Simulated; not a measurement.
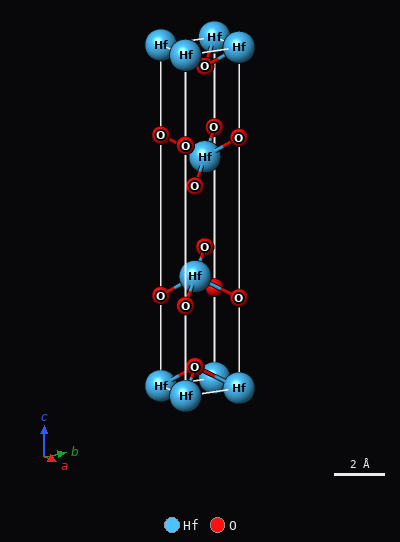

Figure 1. The structure (ball-and-stick view of the cell 3 times as large as that of the calculation, set on its symmetry axes, seen slightly off an axis). Near neighbours in the crystal (not all of them lie inside the picture): Hf has 6 O at 2.11 Å; O has 3 Hf at 2.11 Å.

Single-point calculation, with input and output: HfO2

System: HfO2 (R-3m, 3 atoms in the cell).
Method: DFT, PBE, paw_fr, spin-orbit coupling.

The structure was made by swapping elements on the sites of another compound; it need not be a known phase.

The input
```yaml
crystal:
  lattice:
    - [1.6311941925, 0.9417704062, 4.6798516048]
    - [-1.6311941925, 0.9417704062, 4.6798516048]
    - [0.0, -1.8835408123, 4.6798516048]
  atoms:
    - { symbol: Hf, position: [0.0, 0.0, 0.0] }
    - { symbol: O, position: [0.735168608, 0.735168608, 0.735168608] }
    - { symbol: O, position: [0.264831392, 0.264831392, 0.264831392] }
basis:
  ecutwfc: "250 eV"
kpoints:
  mp_grid: { grid: [12, 12, 12] }
hamiltonian:
  xc: pbe
  pseudopotentials: { kind: paw_fr }
scf:
  occupations: { method: gaussian, width: 0.02 }
output:
  forces: true
  eigenvalues: true
  stress: true
magnetization:
  noncollinear: true
  spin_orbit: true
```

Machine: 1 thread of Intel Xeon @ 2.50GHz (Skylake/Cascade Lake), 192 GiB of memory available, shared host.

Launched with:
```bash
dft run input.yaml --threads 1 --pin off --max-ram 2560MiB --backend cpu --events-out ev --progress --plain --runs-dir out
```

Log
```
Warning: basis.ecutwfc = 250 eV is below the records' recommended 420 eV, and the density's cutoff is lower with it unless basis.ecutrho_ratio is high enough to keep the records' density cutoff: compare with a run at a higher cutoff
basis.fft_grid_basis auto: the FFT boxes are laid along the combinations [[1, 0, -1], [0, 1, -1], [0, 0, 1]] of the cell's own vectors, 3.262, 3.262 and 5.045 Å long. The dense box has 18×18×27 points. Along the cell's own vectors, as sized, it would have 27×27×27, 2.25 times as many. Of the 12 symmetry operations that the crystal satisfies within crystal.symmetry.tolerance (time reversal apart; of a slab, those that keep its plane) the dense box along the cell's own vectors carries 12, and the one as laid loses 8 of those. basis.fft_grid_basis: typed keeps the cell's own vectors: state it where this run's energies or levels are differenced outside the engine with another run's, or held beside a run that keeps those vectors.
Engine: dft, x86_64-unknown-linux-gnu
Pseudopotentials: kind: paw_fr
Pseudopotential: Hf, paw_fr, valence charge 26, recommended cutoff 420 eV (normal), Hf.paw#standard-fr
Pseudopotential: O, paw_fr, valence charge 6, recommended cutoff 420 eV (normal), O.paw#standard-fr
Functional definition: PBE
  parameter kappa = 0.804
  parameter beta = 0.06672455060314922
  exchange = pbe_x(kappa = kappa, mu = beta*pi^2/3)
  correlation = pbe_c(beta = beta)
non-collinear run that drives no moment, with spin-orbit: no starting moment large enough to seed its density (crystal.atoms[].spin), no starting occupations that ask for one, no magnetisation constraint and no magnetic field, so the semilocal B_xc is pinned to zero
Crystal: 3 atoms, lattice volume = 43.135 Å³
Basis set: ecut = 250 eV, 391 PW (Γ), FFT grids on a1−a3, a2−a3, a3, exchange–correlation on 36×36×54 points (8 copies of the dense FFT grid, shifted against one another)
Bands: 46, of which v1, the nominal top of the filled ones, is band 38 counted from 1 (37 counted from 0)
Symmetry: 12 space group operations + 12 with time reversal
Magnetic group: BNS 166.98 (UNI 1328), of the structure as read, at distance tolerance 3.5e-5 Å
k-points: 189 of 1728
Projection manifold: j_resolved (fully-relativistic pseudo-atomic orbitals)
Non-local potential: Hf, projectors of the file, l = 0: 3, l = 1: 4, l = 2: 4, l = 3: 6
Non-local potential: O, projectors of the file, l = 0: 2, l = 1: 4, l = 2: 2
PAW form: soft (Blöchl's): semilocal exchange-correlation on the pseudo side does not see the compensation charge
PAW one-centre angular grid: Hf, 590 points (default); XC on 64 Gauss nodes
PAW one-centre angular grid: O, 110 points (default); XC on 64 Gauss nodes
Initial density: superposition of atomic densities (chi_scale 0.1, normalization cell, long waves kept (reshape's long-wave potential 0.04 eV rms))
Initial wavefunctions: pseudopotential atomic-orbital guess
Functional: x = pbe(κ = 0.804, μ = 0.2195149727645171), c = pbe(β = 0.06672455060314922)
SCF iter   1: F=—  HF=-16876.725581 eV  |F-HF|=—  |Δ(HF+E_count)|=         —  Δρ=1.13e-1  dr2=4.91e0  dr2_m=0.00e0 (ungated)  ethr=3.10e-3  |M|=0.00e0 ∫|m|=0.00e0 μB  |m|>n=0.0e0 m-floor=0.0e0 τ_xc=0.0e0  β_m=0.30  ⟨swp⟩=6.5  Hψ=18660  notcnv=0
preconditioner: auto → none  [insulator: Δε(μ)=3.245 eV  Ē_g=17.228 eV  σ=0.020 eV  W_gap=1.00  n_scr=14 (ndim 8)  ℏωp=33.0 eV  f_vac=0.132  D(μ)=0.00/eV (n_scr^D=0)  ε∞_Penn≈4.7]
SCF iter   2: F=—  HF=-16875.410127 eV  |F-HF|=—  |Δ(HF+E_count)|=    1.32e0  Δρ=5.08e-2  dr2=7.36e-1  dr2_m=0.00e0 (ungated)  ethr=3.10e-3  |M|=0.00e0 ∫|m|=0.00e0 μB  |m|>n=0.0e0 m-floor=0.0e0 τ_xc=0.0e0  β_m=0.33  ⟨swp⟩=3.0  Hψ=8853  notcnv=0  defer=378
SCF iter   3: F=—  HF=-16875.213193 eV  |F-HF|=—  |Δ(HF+E_count)|=   1.97e-1  Δρ=3.38e-2  dr2=2.19e-1  dr2_m=0.00e0 (ungated)  ethr=1.94e-3  |M|=0.00e0 ∫|m|=0.00e0 μB  |m|>n=0.0e0 m-floor=0.0e0 τ_xc=0.0e0  β_m=0.50  ⟨swp⟩=2.2  Hψ=5827  notcnv=0  defer=378
SCF iter   4: F=—  HF=-16875.144644 eV  |F-HF|=—  |Δ(HF+E_count)|=   6.85e-2  Δρ=6.34e-3  dr2=7.66e-3  dr2_m=0.00e0 (ungated)  ethr=5.76e-4  |M|=0.00e0 ∫|m|=0.00e0 μB  |m|>n=0.0e0 m-floor=0.0e0 τ_xc=0.0e0  β_m=0.55  ⟨swp⟩=2.4  Hψ=6426  notcnv=0  defer=378
SCF iter   5: F=—  HF=-16875.145216 eV  |F-HF|=—  |Δ(HF+E_count)|=   5.73e-4  Δρ=8.35e-4  dr2=2.25e-4  dr2_m=0.00e0 (ungated)  ethr=2.02e-5  |M|=0.00e0 ∫|m|=0.00e0 μB  |m|>n=0.0e0 m-floor=0.0e0 τ_xc=0.0e0  β_m=0.69  ⟨swp⟩=2.5  Hψ=8265  notcnv=0  defer=378
SCF iter   6: F=—  HF=-16875.145279 eV  |F-HF|=—  |Δ(HF+E_count)|=   6.23e-5  Δρ=1.40e-4  dr2=4.81e-6  dr2_m=0.00e0 (ungated)  ethr=5.92e-7  |M|=0.00e0 ∫|m|=0.00e0 μB  |m|>n=0.0e0 m-floor=0.0e0 τ_xc=0.0e0  β_m=0.68  ⟨swp⟩=2.1  Hψ=5313  notcnv=0  defer=378
SCF iter   7: F=—  HF=-16875.145284 eV  |F-HF|=—  |Δ(HF+E_count)|=   5.31e-6  Δρ=2.04e-5  dr2=1.15e-7  dr2_m=0.00e0 (ungated)  ethr=1.27e-8  |M|=0.00e0 ∫|m|=0.00e0 μB  |m|>n=0.0e0 m-floor=0.0e0 τ_xc=0.0e0  β_m=0.74  ⟨swp⟩=2.0  Hψ=7937  notcnv=0  defer=378
SCF iter   8: F=-16875.145284 eV  HF=-16875.145284 eV  |F-HF|=2.55e-9  |Δ(HF+E_count)|=   5.77e-8  Δρ=2.74e-6  dr2=1.38e-9  dr2_m=0.00e0 (ungated)  ethr=2.63e-10  |M|=0.00e0 ∫|m|=0.00e0 μB  |m|>n=0.0e0 m-floor=0.0e0 τ_xc=0.0e0  ⟨swp⟩=10.8  Hψ=17649  notcnv=0
SCF 1 converged in 8 iterations: F = -16875.145284 eV  dr2 = 1.38e-9
  greatest PAW one-centre occupation: 0.998 electrons in one spin orbital (limit 2), on the Hf atom at site 0 (counted from 0), in its partial waves of l = 3
```

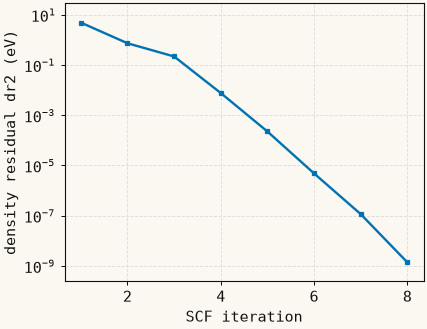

Figure 2. Convergence of the self-consistent field: density residual dr2 against the SCF iteration. The residual falls at every step.

```
SCF converged after 8 iterations
Magnetization: |M| = 0.0000 μB,  M = (+0.0000, +0.0000, +0.0000) μB
Absolute magnetization: 0.0000 μB (∫|m|)
  site 0: m = (+0.0000, +0.0000, +0.0000) μB, |m| = 0.0000 μB  (R = 0.87 Å)
  site 1: m = (+0.0000, +0.0000, +0.0000) μB, |m| = 0.0000 μB  (R = 0.87 Å)
  site 2: m = (+0.0000, +0.0000, +0.0000) μB, |m| = 0.0000 μB  (R = 0.87 Å)
Free energy (F): -16875.145284 eV
Harris-Foulkes:  -16875.145284 eV  (|F-HF|=2.55e-9)
Internal energy: -16875.145284 eV  (E = F + TS)
E sigma→0 (E₀):  -16875.145284 eV
Fermi energy:    11.818962 eV
--- Per-component energies (eV) ---
  E_band       = -194.563018
  E_kinetic    = 787.387330
  E_local      = -7749.743657  (includes V_loc(G=0)·N_el)
  E_nonlocal   = -1129.333207
  E_hartree    = 3536.416358
  E_xc         = -451.626352
  E_vxc        = -459.872865  (∫ρ·V_xc dr)
  E_paw        = -7290.570491  (= ΣΔE_a)
  E_vpaw       = 1284.138304  (= ΣTr[D̂ρ^β])
  E_aug_tail   = 0.026434  (compensation charges beyond the density's cutoff)
  E_ewald      = -4577.701699
  E_smearing   = -0.000000  (= −TS)
  E_closure    = -0.000000  (closes the sum)
  Σ components = -16875.145284   (vs F -16875.145284, Δ=0.00e0)
--- Forces (eV/Å), atoms counted from 1 ---
  atom   1  Hf     0.00000000    -0.00000000     0.00000000
  atom   2  O      0.00000000     0.00000000     0.08096742
  atom   3  O     -0.00000000    -0.00000000    -0.08096742
  max |Σ_I F_I| component: 2.31e-18 eV/Å
--- Stress (GPa, compression-positive) ---
        1.321842       0.000000       0.000000
        0.000000       1.321842      -0.000000
        0.000000      -0.000000       0.977445
  P = ⅓ Tr σ = 1.2070 GPa (12.070 kbar)
--- Band table (eV; the first three rows and the last of 189) ---
  k-point 0: bands = ["-51.1409", "-51.1409", "-25.2443", "-25.2443", "-17.6033", "-17.6033", "-17.2290", "-17.2290", "-7.9424", "-7.9424", "-6.2209", "-6.2209", "-3.5219", "-3.5219", "-3.5135", "-3.5135", "-3.3889", "-3.3889", "-1.7449", "-1.7449", "-1.7357", "-1.7357", "-1.7083", "-1.7083", "-1.6005", "-1.6005", "5.8431", "5.8431", "5.8611", "5.8611", "5.9191", "5.9191", "9.2978", "9.2978", "9.4437", "9.4437", "9.4774", "9.4774", "14.4827", "14.4827", "14.5449", "14.5449", "14.7237", "14.7237", "17.4492", "17.4492"]
  k-point 1: bands = ["-51.1387", "-51.1387", "-25.2517", "-25.2517", "-17.6085", "-17.6085", "-17.2686", "-17.2686", "-7.8361", "-7.8361", "-6.2743", "-6.2743", "-3.5231", "-3.5231", "-3.5134", "-3.5134", "-3.3911", "-3.3911", "-1.7463", "-1.7463", "-1.7328", "-1.7328", "-1.7120", "-1.7120", "-1.6001", "-1.6001", "5.9138", "5.9138", "5.9639", "5.9639", "6.0243", "6.0243", "8.9587", "8.9587", "9.2810", "9.2810", "9.4994", "9.4994", "14.5366", "14.5366", "14.6966", "14.6966", "15.0012", "15.0012", "17.4391", "17.4391"]
  k-point 2: bands = ["-51.1327", "-51.1327", "-25.2737", "-25.2737", "-17.6354", "-17.6354", "-17.3639", "-17.3639", "-7.5637", "-7.5637", "-6.4101", "-6.4101", "-3.5220", "-3.5220", "-3.5078", "-3.5078", "-3.4026", "-3.4026", "-1.7426", "-1.7426", "-1.7319", "-1.7319", "-1.7075", "-1.7075", "-1.6131", "-1.6131", "6.0498", "6.0498", "6.2403", "6.2403", "6.3687", "6.3687", "8.2254", "8.2254", "9.0126", "9.0126", "9.4971", "9.4971", "14.5512", "14.5512", "15.1158", "15.1158", "15.5560", "15.5560", "17.4423", "17.4423"]
  k-point 188: bands = ["-51.1399", "-51.1399", "-25.2352", "-25.2352", "-17.5992", "-17.5992", "-17.2262", "-17.2262", "-7.8306", "-7.8306", "-6.3302", "-6.3302", "-3.5019", "-3.5019", "-3.5000", "-3.5000", "-3.3926", "-3.3926", "-1.7246", "-1.7246", "-1.7168", "-1.7168", "-1.7013", "-1.7013", "-1.6027", "-1.6027", "5.9113", "5.9113", "5.9686", "5.9686", "6.8600", "6.8600", "8.3715", "8.3715", "9.2171", "9.2171", "9.3651", "9.3651", "14.5320", "14.5320", "14.5937", "14.5937", "15.4249", "15.4249", "18.1544", "18.1544"]
```

Key numbers

```csv
quantity,value
outcome,converged
space group (tolerance 0.01 Å),R-3m (166)
electrons treated,38
free energy,−16875.1453 eV
Fermi energy,11.819 eV
gap on the k-point mesh,4.52 eV
net moment of the cell,0.00 μB
integrated absolute moment,0.00 μB
pressure,1.21 GPa
largest force (length of the vector),0.081 eV/Å
wall time,35 s
peak memory,0.64 GiB
```

Notes

Settings chosen away from the usual ones: basis.ecutwfc set to 250 eV (from 420); hamiltonian.pseudopotentials set to {"kind": "paw_fr"}; magnetization set to {"noncollinear": true, "spin_orbit": true}. These settings are looser than, or depart from, a standard set-up, so the numbers are not reference values for this system. Warnings of the run: the cutoff is below the recommended one.
